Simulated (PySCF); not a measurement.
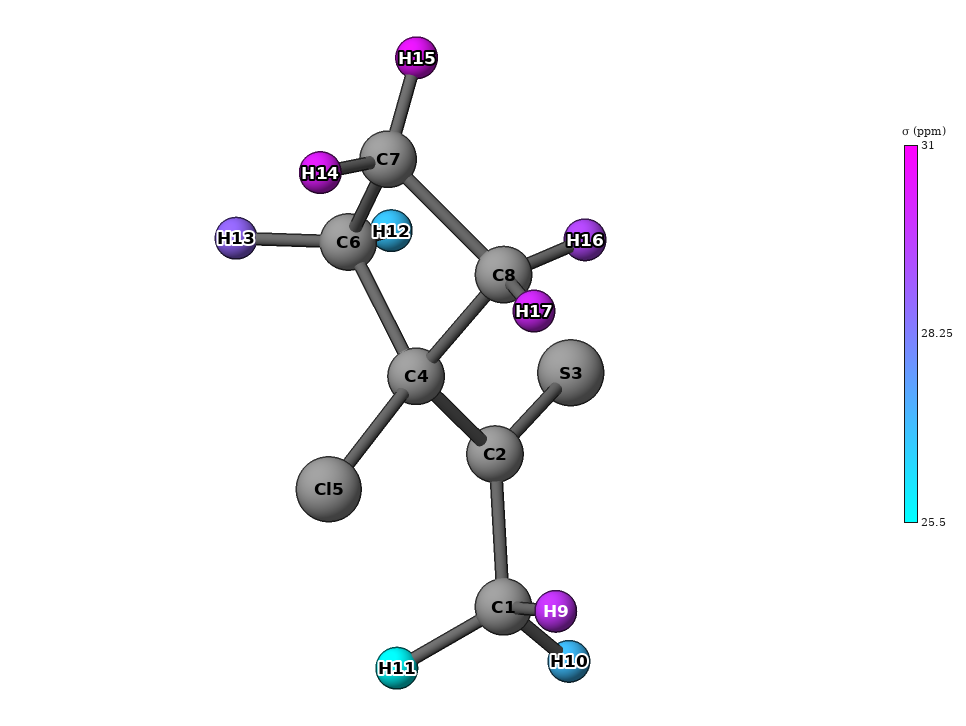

Atoms are coloured by their isotropic NMR shieldings (H only, the others grey). Geometry: a frame of a GFN2-xTB molecular-dynamics simulation, not a minimum. Level of theory: GIAO PBE0/pcSseg-1 NMR shielding, non-relativistic, gas phase (PySCF 2.14.0).

> Which H atom is the most shielded (lowest chemical shift)?

H15 (30.52 ppm).

> Which H atom is the least shielded (highest chemical shift)?

H11 (25.53 ppm).

> How wide is the range of H shifts?

4.99 ppm.

Give the isotropic NMR shieldings of the H atoms atom by atom.

```csv
atom,σ (ppm)
H9,29.82
H10,26.88
H11,25.53
H12,26.73
H13,28.74
H14,30.35
H15,30.52
H16,29.42
H17,30.08
```

Timing: the PBE0/pcSseg-1 NMR shielding run behind this (17 atoms in its input) took 83 s of wall time on one thread (processor not recorded).
